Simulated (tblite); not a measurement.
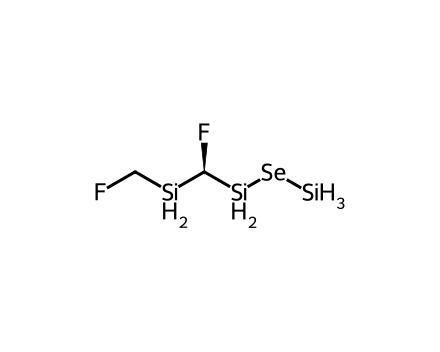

Source: calculation with tblite.

Skeletal drawing of a molecule.

Q: Transcribe the drawing into SMILES.

A: FC[SiH2][C@@H](F)[SiH2][Se][SiH3]

Q: What is the molecular formula?

A: C2H10F2SeSi3.

Q: An optimisation with GFN2-xTB gave a structure of which point group?

A: C1.

The GFN2-xTB harmonic vibrations run behind this (18 atoms in its input) needed 1.8 s of wall time on one thread of Arm Neoverse N1, with a peak memory of 0.18 GiB. The host was shared with other jobs.
